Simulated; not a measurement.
## Relaxing twisted 1T-MgBr2 bilayer, 87.80° (78 atoms)

Wanted: the relaxed structure of twisted 1T-MgBr2 bilayer, 87.80° (78 atoms) and its electronic structure.

Main program and level: unnamed code; Kohn-Sham DFT, PBE+D4, PAW (set soft_2), plane waves.

### Step 1. The starting structure

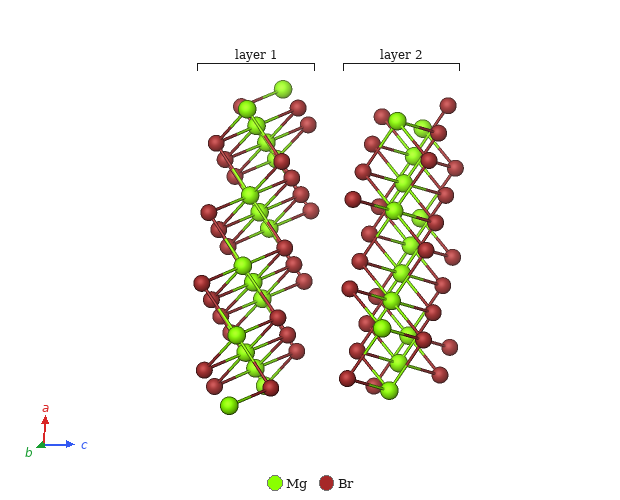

Start, viewed from the side, with the c axis across the page; magnesium green, bromine red. Some periodic images of atoms are drawn too.

The cell holds 78 atoms: 26 Mg and 52 Br. Cell: a = 13.773 Å, b = 13.773 Å, c = 21.120 Å, α = 90.0°, β = 90.0°, γ = 120.0°. It derives from MgBr2 (1T-MgBr2). 1T-MgBr2 (a = 3.82 Å) under 1T-MgBr2 (a = 3.82 Å), bilayer, commensurate cell of 13 unit cells a layer, twist 87.80 deg; facing planes 3.12 Å apart; 12 Å of vacuum; layers as built, displaced by a Gaussian of 0.01 Å. Regions: layer 1, 39 atoms (13 Mg and 26 Br); layer 2, 39 atoms (13 Mg and 26 Br). Vacuum lies along c.

Limits known from the start: The Brillouin zone is sampled at Γ only, in a cell whose shortest periodic width is 12 Å.

### Step 2. Single point at the start

A single point comes first, to see the forces before anything moves.

The input, input.yaml:

```yaml
crystal:
  lattice:
    - [13.7732, 0.0, 0.0]
    - [-6.8866, 11.92794, 0.0]
    - [0.0, 0.0, 21.12]
  atoms:
    - { symbol: Mg, position: [0.999, 0.99877, 0.35479] }
    - { symbol: Br, position: [0.12816, 0.18045, 0.42566] }
    - { symbol: Br, position: [0.18103, 0.05229, 0.2841] }
    - { symbol: Mg, position: [0.07885, 0.30909, 0.35488] }
    - { symbol: Br, position: [0.20387, 0.48633, 0.42669] }
    - { symbol: Br, position: [0.25688, 0.35772, 0.28342] }
    - { symbol: Mg, position: [0.15255, 0.61528, 0.35441] }
    - { symbol: Br, position: [0.2826, 0.79528, 0.42649] }
    - { symbol: Br, position: [0.3334, 0.66643, 0.284] }
    - { symbol: Mg, position: [0.2313, 0.92281, 0.35587] }
    - { symbol: Br, position: [0.35889, 0.10146, 0.42661] }
    - { symbol: Br, position: [0.40898, 0.97241, 0.28403] }
    - { symbol: Mg, position: [0.308, 0.23199, 0.35493] }
    - { symbol: Br, position: [0.43617, 0.41125, 0.42543] }
    - { symbol: Br, position: [0.48659, 0.28097, 0.28424] }
    - { symbol: Mg, position: [0.38443, 0.53774, 0.35593] }
    - { symbol: Br, position: [0.51269, 0.717, 0.42627] }
    - { symbol: Br, position: [0.56446, 0.58909, 0.28491] }
    - { symbol: Mg, position: [0.46045, 0.84548, 0.35442] }
    - { symbol: Br, position: [0.59162, 0.02758, 0.42639] }
    - { symbol: Br, position: [0.64263, 0.8988, 0.28439] }
    - { symbol: Mg, position: [0.53997, 0.15563, 0.35475] }
    - { symbol: Br, position: [0.66702, 0.33494, 0.42594] }
    - { symbol: Br, position: [0.71829, 0.20588, 0.28432] }
    - { symbol: Mg, position: [0.61517, 0.4609, 0.35477] }
    - { symbol: Br, position: [0.74336, 0.64148, 0.42671] }
    - { symbol: Br, position: [0.79551, 0.51193, 0.28383] }
    - { symbol: Mg, position: [0.69264, 0.76994, 0.35504] }
    - { symbol: Br, position: [0.82003, 0.94943, 0.42604] }
    - { symbol: Br, position: [0.87134, 0.82102, 0.28549] }
    - { symbol: Mg, position: [0.76911, 0.07741, 0.35503] }
    - { symbol: Br, position: [0.89712, 0.25654, 0.42653] }
    - { symbol: Br, position: [0.94857, 0.12871, 0.28357] }
    - { symbol: Mg, position: [0.84523, 0.38444, 0.35471] }
    - { symbol: Br, position: [0.97431, 0.56419, 0.42568] }
    - { symbol: Br, position: [0.02528, 0.43539, 0.28466] }
    - { symbol: Mg, position: [0.9221, 0.69259, 0.35427] }
    - { symbol: Br, position: [0.05068, 0.87082, 0.42593] }
    - { symbol: Br, position: [0.10094, 0.74267, 0.28361] }
    - { symbol: Mg, position: [0.49258, 0.26531, 0.64469] }
    - { symbol: Br, position: [0.67183, 0.3943, 0.71638] }
    - { symbol: Br, position: [0.61989, 0.21408, 0.57377] }
    - { symbol: Mg, position: [0.57033, 0.03475, 0.64465] }
    - { symbol: Br, position: [0.74776, 0.16163, 0.7163] }
    - { symbol: Br, position: [0.69607, 0.98459, 0.57389] }
    - { symbol: Mg, position: [0.7994, 0.34183, 0.64539] }
    - { symbol: Br, position: [0.97923, 0.47084, 0.71568] }
    - { symbol: Br, position: [0.92843, 0.29043, 0.57409] }
    - { symbol: Mg, position: [0.41441, 0.49663, 0.64569] }
    - { symbol: Br, position: [0.59476, 0.62569, 0.7155] }
    - { symbol: Br, position: [0.54317, 0.44479, 0.57369] }
    - { symbol: Mg, position: [0.64592, 0.80283, 0.64424] }
    - { symbol: Br, position: [0.82561, 0.93268, 0.716] }
    - { symbol: Br, position: [0.77328, 0.75104, 0.57451] }
    - { symbol: Mg, position: [0.87714, 0.11155, 0.64364] }
    - { symbol: Br, position: [0.05547, 0.24005, 0.71583] }
    - { symbol: Br, position: [0.00464, 0.05999, 0.57426] }
    - { symbol: Mg, position: [0.10678, 0.41775, 0.64521] }
    - { symbol: Br, position: [0.28636, 0.54626, 0.7159] }
    - { symbol: Br, position: [0.23582, 0.36751, 0.5736] }
    - { symbol: Mg, position: [0.72333, 0.57346, 0.64443] }
    - { symbol: Br, position: [0.90214, 0.70042, 0.71575] }
    - { symbol: Br, position: [0.85153, 0.52198, 0.57394] }
    - { symbol: Mg, position: [0.95396, 0.88118, 0.64522] }
    - { symbol: Br, position: [0.13334, 0.00722, 0.71598] }
    - { symbol: Br, position: [0.08157, 0.82929, 0.57364] }
    - { symbol: Mg, position: [0.18422, 0.18785, 0.64533] }
    - { symbol: Br, position: [0.36209, 0.3155, 0.71591] }
    - { symbol: Br, position: [0.312, 0.13691, 0.57395] }
    - { symbol: Mg, position: [0.02957, 0.64889, 0.6456] }
    - { symbol: Br, position: [0.20986, 0.77723, 0.71604] }
    - { symbol: Br, position: [0.15878, 0.59904, 0.57425] }
    - { symbol: Mg, position: [0.25992, 0.95573, 0.64496] }
    - { symbol: Br, position: [0.44227, 0.08658, 0.71632] }
    - { symbol: Br, position: [0.38943, 0.90643, 0.57294] }
    - { symbol: Mg, position: [0.33721, 0.72593, 0.64487] }
    - { symbol: Br, position: [0.5176, 0.85505, 0.7154] }
    - { symbol: Br, position: [0.46666, 0.67664, 0.57376] }
kpoints:
  mp_grid: { grid: [1, 1, 1] }
hamiltonian:
  xc: pbe
  dispersion: d4
scf:
  occupations: { method: fixed }
output:
  forces: true
  populations: true
  dos:
    method: { smearing: { sigma: 0.1 } }
    de: 0.1
    projected:
      site_lists:
        Br: [Br]
        Mg: [Mg]
        layer_1: [0, 1, 2, 3, 4, 5, 6, 7, 8, 9, 10, 11, 12, 13, 14, 15, 16, 17, 18, 19, 20, 21, 22, 23, 24, 25, 26, 27, 28, 29, 30, 31, 32, 33, 34, 35, 36, 37, 38]
        layer_2: [39, 40, 41, 42, 43, 44, 45, 46, 47, 48, 49, 50, 51, 52, 53, 54, 55, 56, 57, 58, 59, 60, 61, 62, 63, 64, 65, 66, 67, 68, 69, 70, 71, 72, 73, 74, 75, 76, 77]
  eigenvalues: true
```

Started as:

```console
dft run input.yaml --threads 4 --pin off --max-ram 8192MiB --backend cpu --events-out ev --progress --plain --runs-dir out
```

Numbers of over 12 decimals in the logs are rounded to 6 here.

The log of the run:

```text
Engine: dft, aarch64-unknown-linux-gnu
Pseudopotentials: kind: paw
Pseudopotential: Mg, paw, valence charge 10, recommended cutoff 420 eV (normal), Mg.paw
Pseudopotential: Br, paw, valence charge 7, recommended cutoff 420 eV (normal), Br.paw
[... 5 lines on functional and potentials left out ...]
Crystal: 78 atoms, lattice volume = 3469.718 Å³
Basis set: ecut = 420 eV, 67691 PW (Γ), exchange–correlation on 192×192×288 points (8 copies of the dense FFT grid, shifted against one another)
Bands: 390, of which v1, the nominal top of the filled ones, is band 312 counted from 1 (311 counted from 0)
Symmetry: 1 space group operations
Space group: P1 (ITA 1), of the structure as read, at distance tolerance 1.5e-4 Å
k-points: 1
[... 5 lines on functional and potentials left out ...]
Initial density: superposition of atomic densities (neutral atoms: chi_scale 0, normalization atom), corrected by the library's trained network
Initial wavefunctions: pseudopotential atomic-orbital guess
Functional: x = pbe(κ = 0.804, μ = 0.219515), c = pbe(β = 0.066725)
SCF iter   1: F=—  HF=-194876.079374 eV  |F-HF|=—  |Δ(HF+E_count)|=         —  Δρ=5.54e-4  dr2=1.05e-2  ethr=1.77e-3  ⟨swp⟩=5.0  Hψ=1530  notcnv=0  defer=76
preconditioner: auto → Resta (q_TF=auto, 2.050 Å⁻¹)  ε∞=2.2  [insulator: Δε(μ)=4.557 eV  Ē_g=11.563 eV  n_scr=522 (ndim 8)  ℏωp=12.9 eV  f_vac=0.418  ε∞_Penn≈2.2  vacuum switching on, ρ_ref=9.7e-3 e/Å³]
SCF iter   2: F=—  HF=-194876.067189 eV  |F-HF|=—  |Δ(HF+E_count)|=   1.22e-2  Δρ=2.56e-4  dr2=1.80e-3  ethr=1.68e-6  ⟨swp⟩=3.0  Hψ=921  notcnv=0  defer=76
SCF iter   3: F=—  HF=-194876.069067 eV  |F-HF|=—  |Δ(HF+E_count)|=   1.88e-3  Δρ=6.06e-5  dr2=1.22e-4  ethr=2.88e-7  ⟨swp⟩=2.0  Hψ=524  notcnv=0  defer=76
SCF iter   4: F=—  HF=-194876.069211 eV  |F-HF|=—  |Δ(HF+E_count)|=   1.44e-4  Δρ=1.57e-5  dr2=1.24e-5  ethr=1.96e-8  ⟨swp⟩=2.0  Hψ=525  notcnv=0  defer=76
SCF iter   5: F=—  HF=-194876.070259 eV  |F-HF|=—  |Δ(HF+E_count)|=   1.05e-3  Δρ=4.34e-6  dr2=9.27e-7  ethr=1.98e-9  ⟨swp⟩=2.0  Hψ=473  notcnv=0  defer=76
SCF iter   6: F=—  HF=-194876.070259 eV  |F-HF|=—  |Δ(HF+E_count)|=   9.37e-7  Δρ=1.39e-6  dr2=1.48e-7  ethr=1.60e-11  ⟨swp⟩=26.0  Hψ=3235  notcnv=0
SCF iter   7: F=-194876.070260 eV  HF=-194876.070260 eV  |F-HF|=3.61e-9  |Δ(HF+E_count)|=   5.56e-8  Δρ=3.27e-7  dr2=3.66e-9  ethr=1.60e-11  ⟨swp⟩=7.0  Hψ=1198  notcnv=0
SCF 1 converged in 7 iterations: F = -194876.070260 eV  dr2 = 3.66e-9
  greatest PAW one-centre occupation: 1.000 electrons in one spin orbital (limit 2), on the Mg atom at site 33 (counted from 0), in its partial waves of l = 0
SCF converged after 7 iterations
Free energy (F): -194876.070260 eV
Harris-Foulkes:  -194876.070260 eV  (|F-HF|=3.61e-9)
Internal energy: -194876.070260 eV  (E = F + TS)
E sigma→0 (E₀):  -194876.070260 eV
Fermi energy:    -1.247019 eV
--- Per-component energies (eV) ---
  E_band       = -12934.654168
  E_kinetic    = 8962.463305
  E_local      = -218072.255668  (includes V_loc(G=0)·N_el)
  E_nonlocal   = 6142.111433
  E_hartree    = 98892.875464
  E_xc         = -14537.618621
  E_vxc        = -6396.941713  (∫ρ·V_xc dr)
  E_paw        = -124440.322475  (= ΣΔE_a)
  E_vpaw       = -1355.776250  (= ΣTr[D̂ρ^β])
  E_aug_tail   = -0.000177  (compensation charges beyond the density's cutoff)
  E_ewald      = 48192.951162
  E_disp       = -16.274684  (pairwise vdW)
  E_smearing   = -0.000000  (= −TS)
  E_closure    = -0.000000  (closes the sum)
  Σ components = -194876.070260   (vs F -194876.070260, Δ=0.00e0)
--- Forces (eV/Å), atoms counted from 1 ---
  atom   1  Mg     0.04628863     0.14250971     0.03641179
  atom   2  Br     0.06624646    -0.01960005    -0.02629640
  atom   3  Br    -0.03854817    -0.06549525    -0.05537326
  atom   4  Mg    -0.08528396    -0.09283581     0.00084244
  atom   5  Br     0.02995564     0.07828027    -0.09788378
  atom   6  Br    -0.04888302     0.10332588    -0.09721469
  atom   7  Mg     0.04918408     0.02730508     0.06496014
  atom   8  Br    -0.06010561    -0.16047735    -0.14190923
  atom   9  Br    -0.00000031    -0.05296753    -0.07366435
  atom  10  Mg    -0.04390572     0.01149254    -0.06235456
  atom  11  Br     0.14690807     0.02090739    -0.36241742
  atom  12  Br     0.03188395     0.08203697    -0.09265482
  atom  13  Mg     0.01941335    -0.10808820     0.04790158
  atom  14  Br    -0.08547637    -0.11283836    -0.04454081
[...]
atom  77  Br     0.00241044    -0.02459403     0.09803496
  atom  78  Br    -0.09142682    -0.18329487     0.47666527
  max |Σ_I F_I| component: 1.80e-5 eV/Å
--- Band table (eV) ---
  k-point 0: bands = ["-75.6150", "-75.6147", "-75.6117", "-75.6083", [... 374 levels ...], "6.5324", "6.5360", "6.5438", "6.5531", "6.5556", "6.5711", "6.5980", "6.6088", "6.6153", "6.6295", "6.6802", "6.6894"]
--- Löwdin populations: 78 sites ---
  site symbol       q [e]
     0     Mg      8.5907
     1     Br      7.6120
     2     Br      7.6152
[...]
77     Br      7.6078
  spilling = 0.007736 (of n_electrons = 624.000000)
```

The job ended after 44 s (4 threads of Arm Neoverse V2, shared host; peak memory 3.8 GiB; 2.7 min of CPU time).

In the SCF lines HF is the Harris–Foulkes energy and dr2 the Hartree energy of the density residual, in eV; the loop may stop once dr2 is under the threshold and the program's other checks hold. Hψ counts applications of the Hamiltonian.

Numbers from this run:

```
free energy                                      : -194876.0703 eV
free energy per atom                             : -2498.4112 eV/atom
SCF cycles                                       : 7
r.m.s. force component                           : 0.1161 eV/Å
longest force                                    : 0.6224 eV/Å
Fermi energy                                     : -1.247 eV
gap (highest filled to lowest empty level) : 4.571 eV
spilling of the projection                       : 0.007736
```

The r.m.s. force component of 0.12 eV/Å sets the starting point.

Length of the force by element:

```
element  coordination  atoms  mean length of the force (eV/Å)  spread   least   most
     Br           all     52                            0.189   0.136  0.0486  0.622
     Mg           all     26                            0.104  0.0371  0.0202  0.168
```

### Step 3. Relaxation

With the cell held, the atoms are moved downhill towards a nearby minimum.

input.yaml, the sections that differ from step 2:

```yaml
output:
  forces: true
relax:
  f_tol: 0.05
  max_steps: 200
# crystal, kpoints, hamiltonian, scf: as in step 2
```

The log of the run:

```text
[...]
Crystal: 78 atoms, lattice volume = 3469.718 Å³
Basis set: ecut = 420 eV, 67691 PW (Γ), exchange–correlation on 192×192×288 points (8 copies of the dense FFT grid, shifted against one another)
Bands: 390, of which v1, the nominal top of the filled ones, is band 312 counted from 1 (311 counted from 0)
Symmetry: 1 space group operations
[...]
k-points: 1
[...]
SCF iter   1: F=—  HF=-194876.070203 eV  |F-HF|=—  |Δ(HF+E_count)|=         —  Δρ=5.52e-4  dr2=1.05e-2  ethr=1.77e-3  ⟨swp⟩=5.0  Hψ=1426  notcnv=0  defer=76
[...]
SCF iter   6: F=-194876.070259 eV  HF=-194876.070260 eV  |F-HF|=4.17e-8  |Δ(HF+E_count)|=   9.04e-7  Δρ=8.47e-7  dr2=7.52e-8  ethr=6.83e-11  ⟨swp⟩=1.0  Hψ=919  notcnv=0
SCF 1 converged in 6 iterations: F = -194876.070259 eV  dr2 = 7.52e-8
[...]
relax step   1: F+E_penalty+E_count = -194876.07025946 eV  Δ(F+E_penalty+E_count) = +0.000e0 eV  max|allowed force component| = 6.152e-1 eV/Å  Δτ_max = 0.0000 Å  (6 SCF iters, dr2 threshold 6.25e-5 eV, accepted)
[...]
relax step   2: F+E_penalty+E_count = -194876.48203620 eV  Δ(F+E_penalty+E_count) = -4.118e-1 eV  max|allowed force component| = 4.196e-1 eV/Å  Δτ_max = 0.1944 Å  (5 SCF iters, dr2 threshold 2.37e-5 eV, accepted)
[...]
relax step   3: F+E_penalty+E_count = -194876.83636505 eV  Δ(F+E_penalty+E_count) = -3.543e-1 eV  max|allowed force component| = 5.293e-2 eV/Å  Δτ_max = 0.1427 Å  (6 SCF iters, dr2 threshold 1.10e-5 eV, accepted)
[...]
relax step   4: F+E_penalty+E_count = -194876.86160306 eV  Δ(F+E_penalty+E_count) = -2.524e-2 eV  max|allowed force component| = 2.014e-2 eV/Å  Δτ_max = 0.0604 Å  (6 SCF iters, accepted)
SCF converged after 6 iterations
Free energy (F): -194876.861603 eV
[...]
Internal energy: -194876.861603 eV  (E = F + TS)
E sigma→0 (E₀):  -194876.861603 eV
Fermi energy:    -1.420722 eV
[...]
--- Forces (eV/Å), atoms counted from 1 ---
  atom   1  Mg     0.00149581     0.00031384    -0.00718363
  atom   2  Br     0.00116521    -0.00095839     0.01136596
  atom   3  Br     0.00104843    -0.00129734    -0.00562979
  atom   4  Mg    -0.00295541    -0.00158563    -0.01516353
  atom   5  Br    -0.00188795     0.00360628     0.01575653
  atom   6  Br     0.00111070     0.00167528    -0.00151024
  atom   7  Mg     0.00494659    -0.00006432    -0.00491711
  atom   8  Br    -0.00219410    -0.00383157     0.01239939
  atom   9  Br     0.00146898    -0.00195257    -0.00543398
  atom  10  Mg    -0.00081620    -0.00218589    -0.01886976
  atom  11  Br     0.00071591     0.00238516     0.00991150
  atom  12  Br    -0.00258296     0.00154994    -0.00308207
  atom  13  Mg     0.00284757     0.00051377    -0.00822180
  atom  14  Br    -0.00075221    -0.00160158     0.00941924
[...]
atom  77  Br     0.00079559    -0.00275396     0.00518998
  atom  78  Br     0.00013373    -0.00104590    -0.01210218
  max |Σ_I F_I| component: 4.34e-5 eV/Å
--- Relaxed structure (4 steps of the walk, 4 accepted, 0 SCFs on fresh bases) ---
  F+E_penalty+E_count = -194876.86160306 eV   max|allowed force component| = 2.014e-2 eV/Å
  atoms:
    - { symbol: Mg, position: [0.999856, 1.000402, 0.343919] }
    - { symbol: Br, position: [0.128559, 0.179843, 0.415935] }
    - { symbol: Br, position: [0.179524, 0.051528, 0.272154] }
    - { symbol: Mg, position: [0.077294, 0.307827, 0.343948] }
[...]
- { symbol: Br, position: [0.465573, 0.674727, 0.585356] }
```

Run time: 76 s. Hardware: 4 threads; peak memory 3.5 GiB.

Step by step:

```
step  energy less that of the first step (eV)  largest force component (eV/Å)
   1                                   0.0000                          0.6152
   2                                  -0.4118                          0.4196
   3                                  -0.7661                          0.0529
   4                                  -0.7913                          0.0201
```

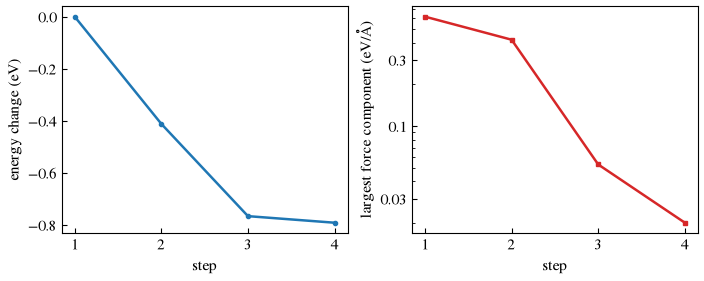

Energy and largest force along the relaxation.

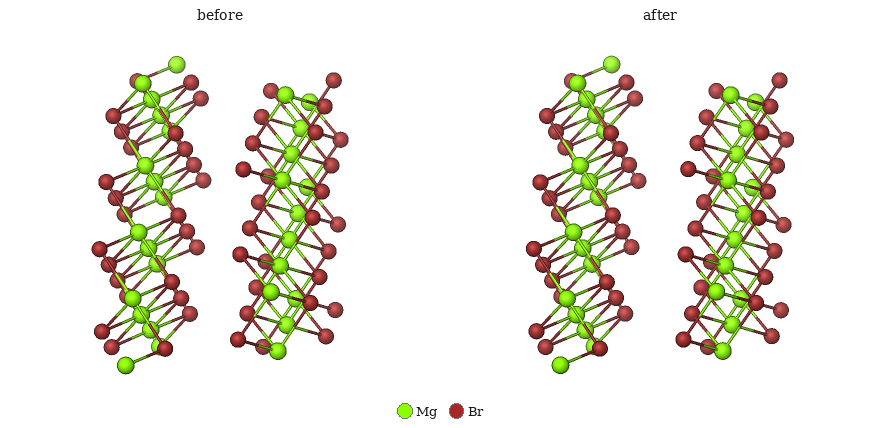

The structure before and after the relaxation, drawn at the same scale.

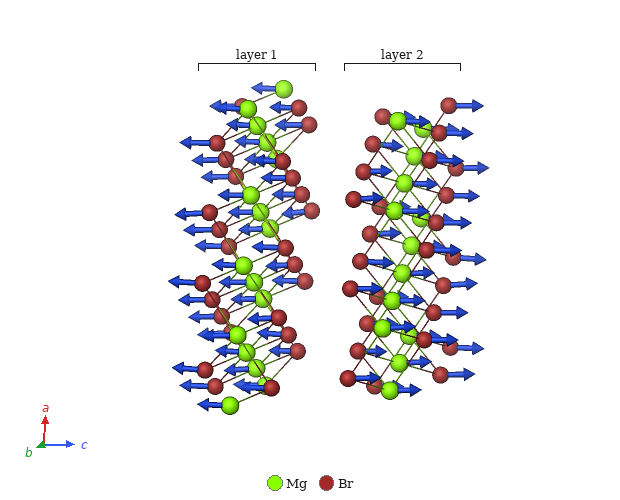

Displacements in the relaxation, exaggerated; the longest in the cell stands for 0.28 Å. Some periodic images of atoms are drawn too.

The atoms that moved most (Å):

```
atom      dx      dy      dz  length
Br30   0.008  -0.007  -0.282   0.282
Br18  -0.009   0.005  -0.269   0.269
Br36   0.003   0.008  -0.264   0.264
Br50   0.010  -0.018   0.261   0.262
Br21  -0.013  -0.013  -0.260   0.261
Br77  -0.001   0.001   0.261   0.261
Mg55  -0.005  -0.007   0.260   0.260
Br47   0.001  -0.002   0.259   0.259
```

The relaxation changed the energy by -10.1 meV/atom, and atoms moved by 0.24 Å r.m.s., 0.28 Å at most.

### Step 4. Local order after relaxation

Bonds before and after, by the cutoffs listed below:

```
 pair  bonds before  bonds after  mean before (Å)  mean after (Å)  spread before (Å)  spread after (Å)
Br-Mg           156          156            2.667           2.675              0.015             0.004
```

Normalised to the volume that the atoms fill. g(r), total and by pair (bins of 0.2 Å):

```
r (Å)  total  Br-Br  Br-Mg  Mg-Mg
 2.60   5.45   0.00  12.25   0.00
 2.80   0.00   0.00   0.00   0.00
 3.00   0.00   0.00   0.00   0.00
 3.20   0.00   0.00   0.00   0.00
 3.40   0.00   0.00   0.00   0.00
 3.60   0.04   0.08   0.00   0.00
 3.80   5.50   9.41   0.00  12.00
 4.00   0.08   0.17   0.00   0.00
 4.20   0.08   0.19   0.00   0.00
 4.40   0.06   0.14   0.00   0.00
 4.60   1.84   0.13   4.02   0.00
 4.80   0.06   0.15   0.00   0.00
 5.00   0.09   0.16   0.04   0.00
 5.20   0.17   0.11   0.27   0.00
 5.40   0.87   1.67   0.29   0.00
 5.60   0.18   0.16   0.23   0.00
 5.80   0.18   0.15   0.25   0.00
 6.00   2.27   0.05   5.05   0.00
 6.20   0.20   0.19   0.26   0.00
 6.40   0.15   0.07   0.27   0.00
 6.60   2.44   4.29   0.15   4.20
 6.80   0.30   0.32   0.24   0.49
 7.00   0.27   0.31   0.21   0.41
 7.20   0.27   0.35   0.18   0.35
 7.40   0.24   0.24   0.18   0.45
 7.60   1.26   1.79   0.23   3.29
 7.80   0.24   0.27   0.16   0.48
```

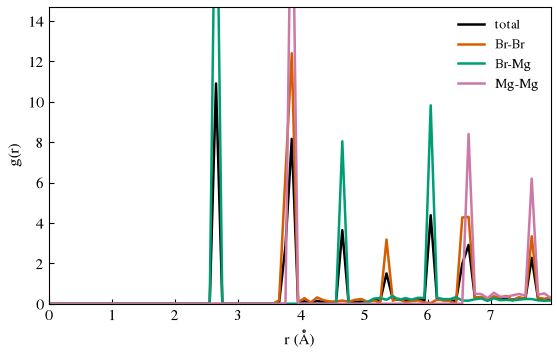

Pair distribution functions, with peaks cut at 14.

Bonds by pair of elements; cutoffs follow the first minimum of g(r), held within bounds set by covalent radii, and pairs that aren't listed don't count as bonded:

```
pair A-B  cutoff (Å)  bonds  mean length (Å)  spread (Å)  shortest (Å)  B about A  A about B
   Br-Mg        3.08    156             2.67       0.004          2.66          3          6
```

How many atoms have how many bonded neighbours:

```
element  mean   3   6
     Br     3  52   0
     Mg     6   0  26
```

Bond angles (no mean is given where the spread exceeds 20°):

```
   angle  count  mean (°)  spread (°)
Br-Mg-Br    390         -           -
Mg-Br-Mg    156      91.1         0.2
```

With the cutoffs above, all Br atoms have 3 and all Mg atoms have 6 bonded neighbours.

(Continued in part 2 of 2.)

[Logs are printed without paths, hosts, clocks, repeated set-up lines and the standing remarks that a program may print on its own settings, such as how far it seeks lower states.]

[Hosts, paths, dates, database ids (printed as entryN), source tags and the programs' standing remarks are cut or masked in the printed files.]
